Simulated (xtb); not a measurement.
**C2H4BClN (SMILES C=CB([NH])Cl): GFN2-xTB**

What is the energy change on altering one bond length of C2H4BClN at GFN2-xTB? 

Program for the calculation: xtb 6.7.1.

18 further runs of the same task are left out: 18 set aside as unsound or not needed.

## (1) The molecule

C2H4BClN: 9 atoms, total charge 0, spin state doublet. As SMILES, `C=CB([NH])Cl`. Geometry: relaxed at GFN2-xTB. This is one conformer, not always the lowest.

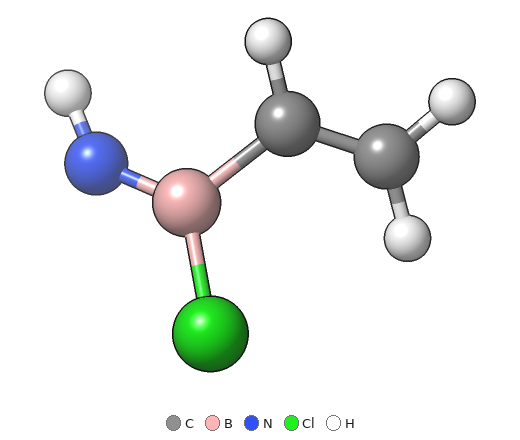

Viewed from a chosen angle; carbon grey, boron pink, nitrogen blue, chlorine green, hydrogen white.

## (2) Energy and forces at GFN2-xTB

Contents of .CHRG:

```
0
```

Contents of .UHF:

```
1
```

Contents of start.xyz:

```xyz
9
start
C     -0.51748000     0.80546000     1.23930000
C     -0.12286000    -0.23497000     0.53535000
B      0.53325000    -0.10447000    -0.94170000
N      0.39110000    -1.10370000    -1.79165000
Cl     1.35644000     1.39169000    -1.24836000
H     -0.42060000     1.81892000     0.88719000
H     -0.95491000     0.68112000     2.22028000
H     -0.23940000    -1.24417000     0.89994000
H     -0.02554000    -2.00988000    -1.80034000
```

Command:

```
$ xtb --grad --gfn 2 --json -- start.xyz > out.txt
```

The log of the run:

```text
* xtb version 6.7.1
[...]
          :  # basis functions                  30          :
[...]
          :  # electrons                        27          :
[...]
          :  Hamiltonian                  GFN2-xTB          :
[...]
          :  net charge                          0          :
          :  unpaired electrons                  1          :
[...]
   *** convergence criteria satisfied after 16 iterations ***
[...]
         ::                     SUMMARY                     ::
         :::::::::::::::::::::::::::::::::::::::::::::::::::::
         :: total energy             -14.959836808675 Eh    ::
         :: gradient norm              0.000690521113 Eh/a0 ::
         :: HOMO-LUMO gap              3.535802106330 eV    ::
         ::.................................................::
         :: SCC energy               -15.141901201987 Eh    ::
         :: -> isotropic ES            0.042316131144 Eh    ::
         :: -> anisotropic ES          0.000256735262 Eh    ::
         :: -> anisotropic XC          0.008467126480 Eh    ::
         :: -> dispersion             -0.005026779959 Eh    ::
         :: repulsion energy           0.182064393312 Eh    ::
         :: add. restraining           0.000000000000 Eh    ::
         :: total charge               0.000000000196 e     ::
         :::::::::::::::::::::::::::::::::::::::::::::::::::::
[...]
        14        1.0000           -0.3801974             -10.3457 (HOMO)
        15                         -0.2502590              -6.8099 (LUMO)
[...]
     #   Z          covCN         q      C6AA      α(0)
     1   6 C        2.834    -0.072    29.781     8.943
     2   6 C        2.808    -0.070    29.739     8.934
     3   5 B        2.557     0.350    17.221     7.111
     4   7 N        1.717    -0.346    29.729     8.064
     5  17 Cl       0.846    -0.230   106.368    15.778
     6   1 H        0.926     0.072     2.059     2.244
     7   1 H        0.925     0.070     2.088     2.259
     8   1 H        0.926     0.058     2.224     2.332
     9   1 H        0.861     0.168     1.284     1.775
[...]
     #   Z sym  total        # sym  WBO       # sym  WBO       # sym  WBO
 ---------------------------------------------------------------------------
     1   6 C    3.988 --     2 C    1.995     6 H    0.966     7 H    0.942
     2   6 C    3.930 --     1 C    1.995     8 H    0.960     3 B    0.776
                             4 N    0.159
     3   5 B    3.469 --     4 N    1.722     5 Cl   0.939     2 C    0.776
     4   7 N    3.102 --     3 B    1.722     9 H    0.953     5 Cl   0.169
                             2 C    0.159
     5  17 Cl   1.173 --     3 B    0.939     4 N    0.169
     6   1 H    0.995 --     1 C    0.966
     7   1 H    0.994 --     1 C    0.942
     8   1 H    0.997 --     2 C    0.960
     9   1 H    0.972 --     4 N    0.953
 ---------------------------------------------------------------------------
[...]
molecular dipole:
                 x           y           z       tot (Debye)
 q only:       -0.624      -0.467       0.792
   full:       -0.701      -0.588       0.899       3.262
molecular quadrupole (traceless):
[...]
          | TOTAL ENERGY              -14.959836808675 Eh   |
          | GRADIENT NORM               0.000690521113 Eh/α |
          | HOMO-LUMO GAP               3.535802106330 eV   |
           -------------------------------------------------
[...]
```

Standard error:

```text
normal termination of xtb
```

Wall time 0.034 s (1 thread of Intel Xeon Platinum 8488C (Sapphire Rapids), shared host).

## (3) The distorted shape, same level

Contents of detailed.inp:

```
$chrg 0
$spin 1
$end
```

Contents of coord:

```
$coord
     -0.944851723956      1.808254362215      2.238560118601  c
     -0.199128000656     -0.157873389630      0.908287413171  c
      1.040740206972      0.088735869634     -1.882932559208  b
      0.772115638356     -1.799535165876     -3.489105278833  n
      2.596343855503      2.916068508254     -2.462435972585  cl
     -0.761775057002      3.723416200478      1.573168652859  h
     -1.771474622651      1.573285815879      4.092343652336  h
     -0.452400434235     -2.351140552476      1.700640128596  h
     -0.015219854208     -3.511967185489     -3.505526998856  h
$end
```

Command:

```
$ xtb --grad -I detailed.inp -- coord > coord.out 2> xtb.err
```

The log of the run (excerpt; [...] marks lines left out):

```text
* xtb version 6.7.1
[...]
          :  # basis functions                  30          :
[...]
          :  # electrons                        27          :
[...]
          :  Hamiltonian                  GFN2-xTB          :
[...]
          :  net charge                          0          :
          :  unpaired electrons                  1          :
[...]
   *** convergence criteria satisfied after 16 iterations ***
[...]
         ::                     SUMMARY                     ::
         :::::::::::::::::::::::::::::::::::::::::::::::::::::
         :: total energy             -14.948550429814 Eh    ::
         :: gradient norm              0.082872931349 Eh/a0 ::
         :: HOMO-LUMO gap              3.562930556720 eV    ::
         ::.................................................::
         :: SCC energy               -15.117588567334 Eh    ::
         :: -> isotropic ES            0.041984758768 Eh    ::
         :: -> anisotropic ES          0.000494862110 Eh    ::
         :: -> anisotropic XC          0.009325219707 Eh    ::
         :: -> dispersion             -0.005026664451 Eh    ::
         :: repulsion energy           0.169038137520 Eh    ::
         :: add. restraining           0.000000000000 Eh    ::
         :: total charge               0.000000000231 e     ::
         :::::::::::::::::::::::::::::::::::::::::::::::::::::
[...]
        14        1.0000           -0.3812457             -10.3742 (HOMO)
        15                         -0.2503105              -6.8113 (LUMO)
[...]
molecular dipole:
                 x           y           z       tot (Debye)
 q only:       -0.621      -0.419       0.770
   full:       -0.695      -0.539       0.877       3.157
molecular quadrupole (traceless):
[...]
          | TOTAL ENERGY              -14.948550429814 Eh   |
          | GRADIENT NORM               0.082872931349 Eh/α |
          | HOMO-LUMO GAP               3.562930556720 eV   |
           -------------------------------------------------
[...]
```

Standard error:

```text
normal termination of xtb
```

It took 0.03 s on 1 thread of Intel Xeon Platinum 8488C (Sapphire Rapids), shared host.

## (4) What came out

At GFN2-xTB:

| quantity | value |
| --- | --- |
| first shape: total energy | -14.95984 Eh |
| first shape: dipole moment | 3.26 D |
| first shape: HOMO energy (partly filled) | -10.35 eV |
| first shape: LUMO energy | -6.81 eV |
| first shape: dispersion energy | -13.20 kJ/mol |
| first shape: largest force on an atom | 0.023 eV/Å |
| first shape: mean polarisability (D4 model) | 57.4 bohr³ |
| distorted shape: total energy | -14.94855 Eh |
| distorted shape: dipole moment | 3.16 D |
| distorted shape: HOMO energy (partly filled) | -10.37 eV |
| distorted shape: LUMO energy | -6.81 eV |
| distorted shape: dispersion energy | -13.20 kJ/mol |
| distorted shape: largest force on an atom | 3.210 eV/Å |
| distorted shape: mean polarisability (D4 model) | 57.5 bohr³ |
| energy change with the C2–H8 bond stretched from 1.079 to 1.241 Å | 0.307 eV |

**Reading.** With the C2–H8 bond stretched from 1.079 to 1.241 Å the energy rises by 0.31 eV (7.1 kcal/mol). Mulliken charges (distorted shape) run from -0.34 on N4 to +0.35 on B3.
